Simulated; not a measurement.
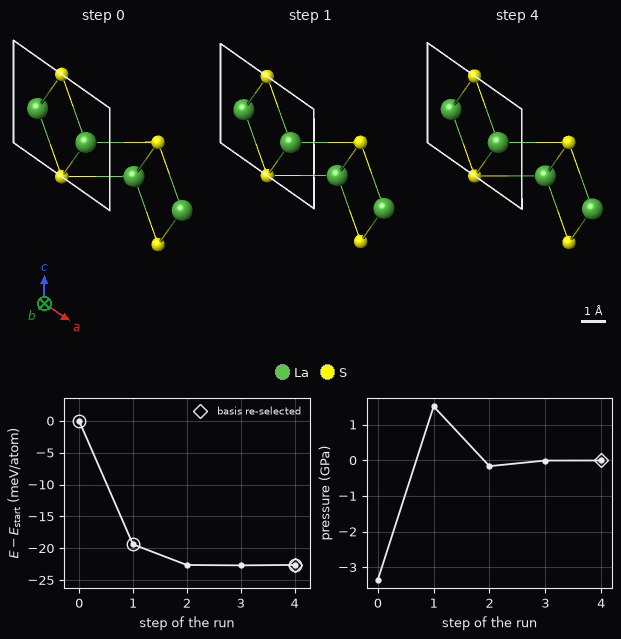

Frames of a relaxation of crystalline La₂S (a generated structure, set up in I4/mmm), marked on the history of the run. The picture is a ball-and-stick view of the cell of the calculation, repeated 2 × 1 × 1 with one cell outlined, seen along the b axis.

The calculation used an electronic-structure code, DFT PBE, scalar-relativistic, plane waves, PAW.

Input file:
```yaml
crystal:
  lattice:
    - [-2.53396302, 2.53396302, 3.55830817]
    - [2.53396302, -2.53396302, 3.55830817]
    - [2.53396302, 2.53396302, -3.55830817]
  atoms:
    - { symbol: La, position: [0.75, 0.25, 0.5] }
    - { symbol: La, position: [0.25, 0.75, 0.5] }
    - { symbol: S, position: [0.5, 0.5, 0.0] }
basis:
  ecutwfc: 420
kpoints:
  mp_grid: { grid: [14, 14, 14] }
hamiltonian:
  xc: pbe
scf:
  occupations: { method: gaussian, width: 0.1 }
output:
  forces: true
  stress: true
  eigenvalues: true
relax:
  adjacent_minimum: "off"
  f_tol: 0.01
  max_steps: 80
  cell: { stress_tol: 0.05 }
```

Run as
```bash
dft run input.yaml --threads 1 --pin off --max-ram 2560MiB --backend cpu --events-out ev --progress --plain --runs-dir out
```

Question: What happens along the run?

Answer: The atoms keep their places relative to the cell (all moves are under 0.005 Å). The volume changes by −6.7 %, with a = b = c 5.050 → 4.939 Å (−2.2 %), α 119.8° → 119.9°, β 119.8° → 119.9°, γ 90.4° → 90.2°. Near-neighbour distances that change, for instance: La1–La2 3.584 → 3.498 Å, La1–La2 (another image) 3.558 → 3.487 Å, La1–S3 3.096 → 3.026 Å. The space group, which depends on the tolerance, stays I4/mmm (No. 139). Over 3 accepted moves (4 points after the start) the energy falls by 22.6 meV per atom. All forces vanish by symmetry, so only the cell relaxes. The pressure goes from −3.35 to −0.01 GPa. At 1 point the geometry stayed and the basis and grid were re-selected for the new cell (energy shift of 0.1 meV per atom at most each time). Cost: 2.5 min on 1 thread of Arm Neoverse V1 (shared host), peak memory 0.64 GiB. Energy changes below include the shifts from bases selected anew. From step 0 to 1: volume −9.0 %, energy −19.4 meV per atom. From step 1 to 4: volume +2.6 %, energy −3.2 meV per atom.

| step | E − E(0), meV/atom | pressure, GPa | volume, Å³/atom | note |
| --- | --- | --- | --- | --- |
| 0 | 0.00 | -3.35 | 30.464 |  |
| 1 | -19.39 | 1.51 | 27.719 |  |
| 2 | -22.63 | -0.16 | 28.516 |  |
| 3 | -22.68 | -0.01 | 28.436 |  |
| 4 | -22.62 | -0.01 | 28.436 | same geometry, new basis |
